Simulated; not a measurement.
Run report: Ta3Ti, single-point calculation

- system: Ta3Ti (P6₃/mmc, 8 atoms in the cell)
- method: DFT, PBE, plane waves, PAW, no spin polarisation

The structure was made by swapping elements on the sites of another compound; it need not be a known phase. Figures and captions count atoms from 1; the log counts them from 0 in places.

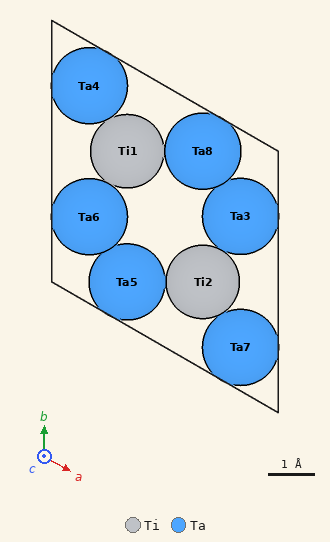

The structure (spheres-only view of the cell of the calculation, along the c axis; atoms are numbered from 1 in the order of the input).

**Input file**
```yaml
crystal:
  lattice:
    - [5.7904181662, 0.0, 0.0]
    - [-2.8952090831, 5.0146492305, 0.0]
    - [0.0, 0.0, 5.0420300919]
  atoms:
    - { symbol: Ti, position: [0.3333333333, 0.6666666667, 0.25] }
    - { symbol: Ti, position: [0.6666666667, 0.3333333333, 0.75] }
    - { symbol: Ta, position: [0.8336932825, 0.6673865649, 0.25] }
    - { symbol: Ta, position: [0.1663067175, 0.8336932825, 0.75] }
    - { symbol: Ta, position: [0.3326134351, 0.1663067175, 0.25] }
    - { symbol: Ta, position: [0.1663067175, 0.3326134351, 0.75] }
    - { symbol: Ta, position: [0.8336932825, 0.1663067175, 0.25] }
    - { symbol: Ta, position: [0.6673865649, 0.8336932825, 0.75] }
basis:
  ecutwfc: "300 eV"
kpoints:
  mp_grid: { grid: [6, 6, 8] }
hamiltonian:
  xc: pbe
scf:
  occupations: { method: gaussian, width: 0.1 }
output:
  forces: true
  eigenvalues: true
  stress: true
```

Hardware: 1 thread of Intel Xeon (Granite Rapids), 176 GiB of memory available, shared host.

Run as:
```bash
dft run input.yaml --threads 1 --pin off --max-ram 2560MiB --backend cpu --events-out ev --progress --plain --runs-dir out
```

**The program's output**
```
Warning: basis.ecutwfc = 300 eV is below the records' recommended 420 eV, and the density's cutoff is lower with it unless basis.ecutrho_ratio is high enough to keep the records' density cutoff: compare with a run at a higher cutoff
Engine: dft, x86_64-unknown-linux-gnu
Pseudopotentials: kind: paw
Pseudopotential: Ti, paw, valence charge 12, recommended cutoff 420 eV (normal), Ti.paw
Pseudopotential: Ta, paw, valence charge 13, recommended cutoff 420 eV (normal), Ta.paw
Functional definition: PBE
  parameter kappa = 0.804
  parameter beta = 0.06672455060314922
  exchange = pbe_x(kappa = kappa, mu = beta*pi^2/3)
  correlation = pbe_c(beta = beta)
Crystal: 8 atoms, lattice volume = 146.405 Å³
Basis set: ecut = 300 eV, 1737 PW (Γ), exchange–correlation on 72×72×60 points (8 copies of the dense FFT grid, shifted against one another)
Bands: 62, of which v1, the nominal top of the filled ones, is band 51 counted from 1 (50 counted from 0)
Symmetry: 24 space group operations
Space group: P63/mmc (ITA 194), of the structure as read, at distance tolerance 5.3e-5 Å
k-points: 35 of 288
Non-local potential: Ti, projectors of the file, l = 0: 3, l = 1: 2, l = 2: 3, l = 3: 1
Non-local potential: Ta, projectors of the file, l = 0: 3, l = 1: 2, l = 2: 2, l = 3: 1
PAW form: soft (Blöchl's): semilocal exchange-correlation on the pseudo side does not see the compensation charge
PAW one-centre angular grid: Ti, 590 points (default); XC on 64 Gauss nodes
PAW one-centre angular grid: Ta, 590 points (default); XC on 64 Gauss nodes
Initial density: superposition of atomic densities (neutral atoms: chi_scale 0, normalization atom), corrected by the library's trained network
Initial wavefunctions: pseudopotential atomic-orbital guess
Functional: x = pbe(κ = 0.804, μ = 0.2195149727645171), c = pbe(β = 0.06672455060314922)
SCF iter   1: F=—  HF=-64590.730233 eV  |F-HF|=—  |Δ(HF+E_count)|=         —  Δρ=6.16e-3  dr2=3.82e-2  ethr=1.77e-3  ⟨swp⟩=5.8  Hψ=8465  notcnv=0
preconditioner: auto → Kerker (q_TF=auto, 2.569 Å⁻¹)  [metal: Δε(μ)=0.012 eV  Ē_g=3.299 eV  σ=0.100 eV  W_gap=0.07  n_scr=46 (ndim 8)  ℏωp=18.9 eV  f_vac=0.000  D(μ)=12.07/eV (n_scr^D=138)]
SCF iter   2: F=—  HF=-64590.724236 eV  |F-HF|=—  |Δ(HF+E_count)|=   6.00e-3  Δρ=3.51e-3  dr2=1.42e-2  ethr=3.75e-5  ⟨swp⟩=1.3  Hψ=2542  notcnv=0  defer=1
SCF iter   3: F=—  HF=-64590.720897 eV  |F-HF|=—  |Δ(HF+E_count)|=   3.34e-3  Δρ=5.49e-4  dr2=5.28e-4  ethr=1.39e-5  ⟨swp⟩=2.0  Hψ=2658  notcnv=0  defer=1
SCF iter   4: F=—  HF=-64590.720788 eV  |F-HF|=—  |Δ(HF+E_count)|=   1.09e-4  Δρ=1.68e-4  dr2=5.04e-5  ethr=5.18e-7  ⟨swp⟩=2.0  Hψ=2673  notcnv=0  defer=1
SCF iter   5: F=—  HF=-64590.720576 eV  |F-HF|=—  |Δ(HF+E_count)|=   2.13e-4  Δρ=4.72e-5  dr2=4.97e-6  ethr=4.94e-8  ⟨swp⟩=2.0  Hψ=2526  notcnv=0  defer=1
SCF iter   6: F=—  HF=-64590.720575 eV  |F-HF|=—  |Δ(HF+E_count)|=   5.34e-7  Δρ=9.58e-6  dr2=1.57e-7  ethr=4.87e-9  ⟨swp⟩=2.0  Hψ=2513  notcnv=0  defer=1
SCF iter   7: F=-64590.720575 eV  HF=-64590.720575 eV  |F-HF|=1.90e-9  |Δ(HF+E_count)|=   7.96e-9  Δρ=1.86e-6  dr2=4.19e-9  ethr=9.80e-11  ⟨swp⟩=8.7  Hψ=7529  notcnv=0
SCF 1 converged in 7 iterations: F = -64590.720575 eV  dr2 = 4.19e-9
  greatest PAW one-centre occupation: 1.001 electrons in one spin orbital (limit 2), on the Ti atom at site 1 (counted from 0), in its partial waves of l = 1
```

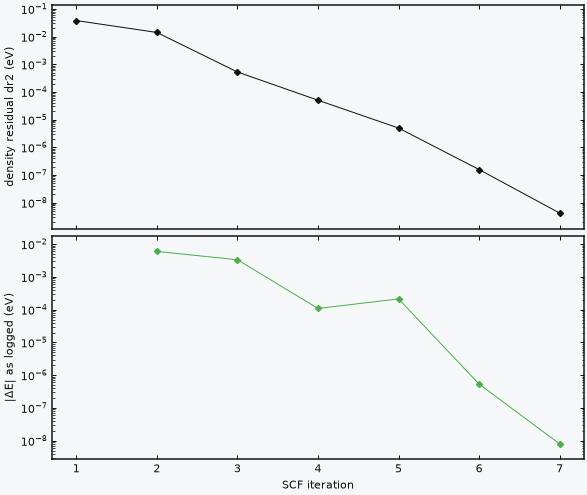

Convergence of the self-consistent field: density residual dr2 and size of the energy change against the SCF iteration. The residual falls at every step.

```
SCF converged after 7 iterations
Free energy (F): -64590.720575 eV
Harris-Foulkes:  -64590.720575 eV  (|F-HF|=1.90e-9)
Internal energy: -64590.660085 eV  (E = F + TS)
E sigma→0 (E₀):  -64590.690330 eV
Entropy (-TS):   -0.060490 eV (-7.561 meV/atom)
Fermi energy:    17.189136 eV
--- Per-component energies (eV) ---
  E_band       = -987.645525
  E_kinetic    = 2738.026102
  E_local      = -5042.171273  (includes V_loc(G=0)·N_el)
  E_nonlocal   = 104.009243
  E_hartree    = 1849.053152
  E_xc         = -1504.081798
  E_vxc        = -1466.038949  (∫ρ·V_xc dr)
  E_paw        = -52474.172192  (= ΣΔE_a)
  E_vpaw       = -1019.586323  (= ΣTr[D̂ρ^β])
  E_aug_tail   = 0.005715  (compensation charges beyond the density's cutoff)
  E_ewald      = -10261.329035
  E_smearing   = -0.060490  (= −TS)
  E_closure    = 0.000000  (closes the sum)
  Σ components = -64590.720575   (vs F -64590.720575, Δ=0.00e0)
--- Forces (eV/Å), atoms counted from 1 ---
  atom   1  Ti    -0.00000000     0.00000000     0.00000000
  atom   2  Ti    -0.00000000    -0.00000000     0.00000000
  atom   3  Ta     0.00000000     0.00030415     0.00000000
  atom   4  Ta    -0.00026340     0.00015208     0.00000000
  atom   5  Ta    -0.00026340    -0.00015208     0.00000000
  atom   6  Ta    -0.00000000    -0.00030415     0.00000000
  atom   7  Ta     0.00026340    -0.00015208     0.00000000
  atom   8  Ta     0.00026340     0.00015208     0.00000000
  max |Σ_I F_I| component: 3.47e-18 eV/Å
--- Stress (GPa, compression-positive) ---
       -0.087868       0.000000       0.000000
        0.000000      -0.087868       0.000000
        0.000000       0.000000      -0.044453
  P = ⅓ Tr σ = -0.0734 GPa (-0.734 kbar)
--- Band table (eV; the first three rows and the last of 35) ---
  k-point 0: bands = ["-50.3409", "-50.2909", "-50.2632", "-50.2632", "-50.2388", "-50.2388", "-39.4562", "-39.4561", "-17.4362", "-17.2986", "-17.2268", "-17.1567", "-17.1567", "-17.0811", "-17.0811", "-16.9086", "-16.9086", "-16.6775", "-16.6049", "-16.6049", "-16.5744", "-16.4969", "-16.4528", "-16.4528", "-16.4336", "-16.4336", "-15.6622", "-15.6622", "-15.6600", "-15.6600", "-15.6552", "-15.6466", "9.4251", "12.7544", "13.4980", "13.4980", "13.5963", "13.7101", "13.7604", "13.8272", "13.8272", "14.4282", "14.4282", "16.5861", "16.5861", "16.8549", "16.9155", "17.1731", "17.1731", "17.2327", "17.2615", "17.8015", "17.8015", "17.8917", "17.8917", "17.9327", "18.0235", "18.0387", "18.0387", "18.3907", "18.3907", "19.7045"]
  k-point 1: bands = ["-50.3390", "-50.2928", "-50.2623", "-50.2623", "-50.2396", "-50.2396", "-39.4562", "-39.4556", "-17.4354", "-17.3175", "-17.1884", "-17.1752", "-17.1752", "-17.0960", "-17.0960", "-16.8749", "-16.8749", "-16.6707", "-16.6051", "-16.6051", "-16.5913", "-16.5038", "-16.4505", "-16.4505", "-16.4342", "-16.4342", "-15.6597", "-15.6597", "-15.6595", "-15.6595", "-15.6575", "-15.6490", "9.5592", "12.6727", "13.3130", "13.3379", "13.3379", "13.6005", "13.8479", "13.8479", "14.2961", "14.7179", "14.7179", "15.9683", "15.9683", "16.0617", "17.0415", "17.0526", "17.7645", "17.7645", "17.8502", "17.8502", "17.8643", "17.8643", "17.9053", "17.9929", "18.0561", "18.1310", "18.1310", "18.3383", "18.3383", "19.8065"]
  k-point 2: bands = ["-50.3336", "-50.2983", "-50.2596", "-50.2596", "-50.2423", "-50.2423", "-39.4562", "-39.4556", "-17.4316", "-17.3479", "-17.2050", "-17.2050", "-17.1334", "-17.1334", "-17.1018", "-16.8026", "-16.8026", "-16.6514", "-16.6446", "-16.6096", "-16.6096", "-16.5237", "-16.4464", "-16.4464", "-16.4361", "-16.4361", "-15.6651", "-15.6602", "-15.6602", "-15.6588", "-15.6588", "-15.6524", "9.9462", "12.3998", "13.0849", "13.1615", "13.1615", "13.5643", "13.8371", "13.8371", "14.8559", "15.1828", "15.1828", "15.3591", "15.3591", "15.4407", "16.6072", "16.8673", "17.7559", "17.7559", "17.8284", "17.8284", "17.9887", "18.1974", "18.1974", "18.4017", "18.4017", "18.4211", "18.6315", "18.6315", "18.7293", "20.0077"]
  k-point 34: bands = ["-50.2844", "-50.2844", "-50.2826", "-50.2826", "-50.2510", "-50.2510", "-39.4562", "-39.4562", "-17.0938", "-17.0938", "-17.0805", "-17.0805", "-17.0785", "-17.0785", "-16.8583", "-16.8583", "-16.8288", "-16.8288", "-16.6957", "-16.6957", "-16.6866", "-16.6866", "-16.5818", "-16.5818", "-16.5316", "-16.5316", "-15.7137", "-15.7137", "-15.7106", "-15.7106", "-15.6625", "-15.6625", "12.9669", "12.9669", "13.0836", "13.0836", "13.7825", "13.7825", "15.0890", "15.0890", "15.2515", "15.2515", "15.7693", "15.7693", "15.9867", "15.9867", "16.1256", "16.1256", "16.4592", "16.4592", "16.6648", "16.6648", "16.8950", "16.8950", "16.9321", "16.9321", "18.7501", "18.7501", "19.1345", "19.1345", "19.2072", "19.2072"]
```

**Summary**

| quantity | value |
| --- | --- |
| outcome | converged |
| space group (tolerance 0.01 Å) | P6₃/mmc (194) |
| electrons treated | 102 |
| free energy | −64590.7206 eV |
| Fermi energy | 17.189 eV |
| gap on the k-point mesh | none (metallic) |
| pressure | −0.07 GPa |
| largest force (length of the vector) | under 0.001 eV/Å |
| wall time | 8.3 s |
| peak memory | 0.47 GiB |

**Remarks**

Settings chosen away from the usual ones: basis.ecutwfc set to 300 eV (from 420). These settings are looser than, or depart from, a standard set-up, so the numbers are not reference values for this system. Warnings of the run: the cutoff is below the recommended one. Spin–orbit coupling is left out, which matters for Ta.
